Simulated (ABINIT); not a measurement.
# Hubbard response calculation of NaFeSe₂ (part 1 of 3)

- system: NaFeSe₂ (P6mm, 4 atoms in the cell)
- method: Kohn-Sham DFT of a periodic cell, PBEsol, DFT+U, unnamed-code PAW PBE default generated set, frozen core, spin-polarised (ABINIT 10.8.3)

The structure was built on a prototype by a generator; it need not be a known phase.

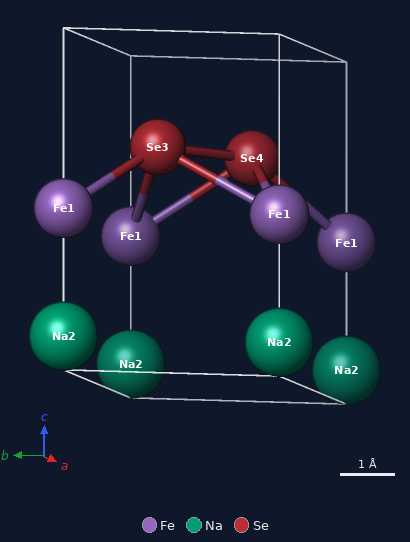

**Figure 1.** The input geometry (ball-and-stick view of the cell of the calculation, seen at an oblique angle; atoms are numbered from 1 in the order of the input). An atom can appear more than once, as a periodic image.

Input file
```
# Datasets
ndtset 2

# Pseudopotentials
pp_dirpath "./"
pseudos "Fe.GGA_PBE-dft.xml, Na.GGA_PBE-dft.xml, Se.GGA_PBE-dft.xml"

# Structure
acell 3*1.0
rprim
     7.8088045457     0.0000000000     0.0000000000
    -3.9044022823     6.7626231181     0.0000000000
     0.0000000000     0.0000000000    12.2065526007
ntypat 3
znucl 26 11 34
natom 4
typat 1 2 3 3
xred
            0.0            0.0   0.4725586600
            0.0            0.0   0.0984775000
            1/3            2/3   0.6854225700
            2/3            1/3   0.6854225700

# Plane-wave basis
ecut 15.4
pawecutdg 30.8
pawxcdev 0
pawovlp 30

# k points
kptopt 2
ngkpt 4 4 2
nshiftk 1
shiftk 0.0 0.0 0.0

# Exchange and correlation
ixc -116133

# Bands and occupations
nband 35
occopt 3
tsmear 0.00183747

# Spin
nsppol 2
spinat
     0.0000000000     0.0000000000     3.0000000000
     0.0000000000     0.0000000000     0.0000000000
     0.0000000000     0.0000000000     0.0000000000
     0.0000000000     0.0000000000     0.0000000000
nsym 1

# DFT+U
usepawu 1
lpawu 2 -1 -1
upawu 0.0 0.0 0.0 eV
jpawu 0.0 0.0 0.0 eV
dmatpuopt 2

# SCF cycle
nstep 120
tolvrs 1.0e-9

# Output
prteig 0
prtebands 0
prtden 0
prtwf 0

# Linear response
irdwfk 1
macro_uj 1
pawujat 1
pawujv1 -0.1 eV
pawujv2 0.1 eV
```

File gs.abi
```
# Pseudopotentials
pp_dirpath "./"
pseudos "Fe.GGA_PBE-dft.xml, Na.GGA_PBE-dft.xml, Se.GGA_PBE-dft.xml"

# Structure
acell 3*1.0
rprim
     7.8088045457     0.0000000000     0.0000000000
    -3.9044022823     6.7626231181     0.0000000000
     0.0000000000     0.0000000000    12.2065526007
ntypat 3
znucl 26 11 34
natom 4
typat 1 2 3 3
xred
            0.0            0.0   0.4725586600
            0.0            0.0   0.0984775000
            1/3            2/3   0.6854225700
            2/3            1/3   0.6854225700

# Plane-wave basis
ecut 15.4
pawecutdg 30.8
pawxcdev 0
pawovlp 30

# k points
kptopt 2
ngkpt 4 4 2
nshiftk 1
shiftk 0.0 0.0 0.0

# Exchange and correlation
ixc -116133

# Bands and occupations
nband 35
occopt 3
tsmear 0.00183747

# Spin
nsppol 2
spinat
     0.0000000000     0.0000000000     3.0000000000
     0.0000000000     0.0000000000     0.0000000000
     0.0000000000     0.0000000000     0.0000000000
     0.0000000000     0.0000000000     0.0000000000
nsym 1

# DFT+U
usepawu 1
lpawu 2 -1 -1
upawu 0.0 0.0 0.0 eV
jpawu 0.0 0.0 0.0 eV
dmatpuopt 2

# SCF cycle
nstep 120
tolvrs 1.0e-9

# Output
prteig 0
prtebands 0
prtden 0
```

Machine: 1 thread of Arm Neoverse V1, 112 GiB of memory available, shared host.

Launch command:
```bash
abinit gs.abi > log 2>&1
ln -s gso_WFK runi_DS1_WFK
ln -s gso_WFK runi_DS2_WFK
abinit run.abi > log 2>&1
lruj runo_DS1_LRUJ.nc runo_DS2_LRUJ.nc > lruj.log 2>&1
```

Log
```
.Version 10.8.3 of ABINIT
 DATASET    1 : space group P1 (#  1); Bravais aP (primitive triclinic)
================================================================================
 Values of the parameters that define the memory need for DATASET  1.
     intxc =       0    ionmov =       0      iscf =      17    lmnmax =      31
     lnmax =       9     mgfft =      45  mpssoang =       4    mqgrid =    3050
     natom =       4  nloc_mem =       2    nspden =       2   nspinor =       1
    nsppol =       2      nsym =       1    n1xccc =       1    ntypat =       3
    occopt =       3   xclevel =       2
       mpw =        1864          nfft =       40500          nkpt =          20
 PAW method is used; the additional fine FFT grid is defined by:
   mgfftf=        64    nfftf =    102400
================================================================================
================================================================================

 DATASET    2 : space group P1 (#  1); Bravais aP (primitive triclinic)
================================================================================
 Values of the parameters that define the memory need for DATASET  2.
     intxc =       0    ionmov =       0      iscf =      17    lmnmax =      31
     lnmax =       9     mgfft =      45  mpssoang =       4    mqgrid =    3050
     natom =       4  nloc_mem =       2    nspden =       2   nspinor =       1
    nsppol =       2      nsym =       1    n1xccc =       1    ntypat =       3
    occopt =       3   xclevel =       2
       mpw =        1864          nfft =       40500          nkpt =          20
 PAW method is used; the additional fine FFT grid is defined by:
   mgfftf=        64    nfftf =    102400
================================================================================
================================================================================

--------------------------------------------------------------------------------
------------- Echo of variables that govern the present computation ------------
--------------------------------------------------------------------------------
 -outvars: echo values of preprocessed input variables --------
            acell      1.0000000000E+00  1.0000000000E+00  1.0000000000E+00 Bohr
              amu      5.58470000E+01  2.29897680E+01  7.89600000E+01
         atvshift1      -0.00367   -0.00367   -0.00367   -0.00367   -0.00367
                        -0.00367   -0.00367   -0.00367   -0.00367   -0.00367
                         0.00000    0.00000    0.00000    0.00000    0.00000
                         0.00000    0.00000    0.00000    0.00000    0.00000
                         0.00000    0.00000    0.00000    0.00000    0.00000
                         0.00000    0.00000    0.00000    0.00000    0.00000
                         0.00000    0.00000    0.00000    0.00000    0.00000
                         0.00000    0.00000    0.00000    0.00000    0.00000
         atvshift2       0.00367    0.00367    0.00367    0.00367    0.00367
                         0.00367    0.00367    0.00367    0.00367    0.00367
                         0.00000    0.00000    0.00000    0.00000    0.00000
                         0.00000    0.00000    0.00000    0.00000    0.00000
                         0.00000    0.00000    0.00000    0.00000    0.00000
                         0.00000    0.00000    0.00000    0.00000    0.00000
                         0.00000    0.00000    0.00000    0.00000    0.00000
                         0.00000    0.00000    0.00000    0.00000    0.00000
           diemix      4.50000000E-01
             ecut      1.54000000E+01 Hartree
           irdwfk           1
              ixc     -116133
           jdtset        1    2
           kptopt           2
         kptrlatt        4    0    0      0    4    0      0    0    2
          kptrlen      2.44131052E+01
            lpawu           2      -1      -1
         macro_uj        1
            natom           4
            nband          35
        natvshift        5
           ndtset           2
            ngfft          30      30      45
          ngfftdg          40      40      64
             nkpt          20
           nspden           2
           nsppol           2
            nstep         120
             nsym           1
           ntypat           3
           occopt           3
        pawecutdg      3.08000000E+01 Hartree
          pawovlp      3.0000000000E+01
           pawujv1    -3.6749322176E-03 Hartree
           pawujv2     3.6749322176E-03 Hartree
         pawxcdev           0
           prtden           0
        prtebands           0
           prteig           0
            prtwf           0
            rprim      7.8088045457E+00  0.0000000000E+00  0.0000000000E+00
                      -3.9044022823E+00  6.7626231181E+00  0.0000000000E+00
                       0.0000000000E+00  0.0000000000E+00  1.2206552601E+01
          spgroup           1
           spinat      0.0000000000E+00  0.0000000000E+00  3.0000000000E+00
                       0.0000000000E+00  0.0000000000E+00  0.0000000000E+00
                       0.0000000000E+00  0.0000000000E+00  0.0000000000E+00
                       0.0000000000E+00  0.0000000000E+00  0.0000000000E+00
           tolvrs      1.00000000E-09
           tsmear      1.83747000E-03 Hartree
            typat      1  2  3  3
          usepawu           1
           useylm           1
           xangst      0.0000000000E+00  0.0000000000E+00  3.0524593279E+00
                       0.0000000000E+00  0.0000000000E+00  6.3610846421E-01
                      -3.3338167004E-09  2.3857506917E+00  4.4274387382E+00
                       2.0661207019E+00  1.1928753459E+00  4.4274387382E+00
            xcart      0.0000000000E+00  0.0000000000E+00  5.7683121402E+00
                       0.0000000000E+00  0.0000000000E+00  1.2020707837E+00
                      -6.3000005177E-09  4.5084154121E+00  8.3666466544E+00
                       3.9044022697E+00  2.2542077060E+00  8.3666466544E+00
             xred      0.0000000000E+00  0.0000000000E+00  4.7255866000E-01
                       0.0000000000E+00  0.0000000000E+00  9.8477500000E-02
                       3.3333333333E-01  6.6666666667E-01  6.8542257000E-01
                       6.6666666667E-01  3.3333333333E-01  6.8542257000E-01
            znucl       26.00000   11.00000   34.00000

================================================================================

 chkinp: Checking input parameters for consistency, jdtset=   1.

 chkinp: Checking input parameters for consistency, jdtset=   2.

================================================================================
== DATASET  1 ==================================================================

--- !DatasetInfo
iteration_state: {dtset: 1, }
dimensions: {natom: 4, nkpt: 20, mband: 35, nsppol: 2, nspinor: 1, nspden: 2, mpw: 1864, }
cutoff_energies: {ecut:  15.4, pawecutdg:  30.8, }
electrons: {nelect:   5.70000000E+01, charge:   0.00000000E+00, occopt:   3.00000000E+00, tsmear:   1.83747000E-03, }
meta: {optdriver: 0, ionmov: 0, optcell: 0, iscf: 17, paral_kgb: 0, }
...

 Real(R)+Recip(G) space primitive vectors, cartesian coordinates (Bohr,Bohr^-1):
 R(1)=  7.8088045  0.0000000  0.0000000  G(1)=  0.1280606  0.0739358  0.0000000
 R(2)= -3.9044023  6.7626231  0.0000000  G(2)=  0.0000000  0.1478716  0.0000000
 R(3)=  0.0000000  0.0000000 12.2065526  G(3)=  0.0000000  0.0000000  0.0819232
 Unit cell volume ucvol=  6.4460366E+02 bohr^3
 Angles (23,13,12)=  9.00000000E+01  9.00000000E+01  1.20000000E+02 degrees

 Coarse grid specifications (used for wave-functions):

 getcut: wavevector=  0.0000  0.0000  0.0000  ngfft=  30  30  45
         ecut(hartree)=     15.400   => boxcut(ratio)=   2.04049

 Fine grid specifications (used for densities):

 getcut: wavevector=  0.0000  0.0000  0.0000  ngfft=  40  40  64
         ecut(hartree)=     30.800   => boxcut(ratio)=   2.05038

--- Pseudopotential description ------------------------------------------------
- pspini: atom type   1  psp file is ./Fe.GGA_PBE-dft.xml
 Pseudopotential format is: paw10
 basis_size (lnmax)=  9 (lmn_size= 31), orbitals=   0   0   0   1   1   2   2   2   3
 Spheres core radius: rc_sph= 2.63805767
 Shapefunction is NUMERIC type: directly read from atomic data file
 Radius for shape functions =  2.63805767
 Compensation charge density is not taken into account in XC energy/potential

- pspini: atom type   2  psp file is ./Na.GGA_PBE-dft.xml
 Pseudopotential format is: paw10
 basis_size (lnmax)=  6 (lmn_size= 14), orbitals=   0   0   0   1   1   2
 Spheres core radius: rc_sph= 2.63805767
 Shapefunction is NUMERIC type: directly read from atomic data file
 Radius for shape functions =  2.63805767
 Compensation charge density is not taken into account in XC energy/potential

- pspini: atom type   3  psp file is ./Se.GGA_PBE-dft.xml
 Pseudopotential format is: paw10
 basis_size (lnmax)=  8 (lmn_size= 30), orbitals=   0   0   1   1   2   2   2   3
 Spheres core radius: rc_sph= 2.63805767
 Shapefunction is NUMERIC type: directly read from atomic data file
 Radius for shape functions =  2.63805767
 Compensation charge density is not taken into account in XC energy/potential

   6.45822743E+03                                ecore*ucvol(ha*bohr**3)
--------------------------------------------------------------------------------

-inwffil : will read wavefunctions from disk file runi_DS1_WFK

 ******************************************
 DFT+U Method used: FLL
 ******************************************

================================================================================

--- !BeginCycle
iteration_state: {dtset: 1, }
solver: {iscf: 17, nstep: 120, nline: 4, wfoptalg: 10, }
tolerances: {tolvrs: 1.00E-09, }
...
```

Run time: the ABINIT run behind this (4 atoms in its input) needed 25 min of wall time on one thread of Arm Neoverse V1. The machine was shared with other jobs, which can slow a run.
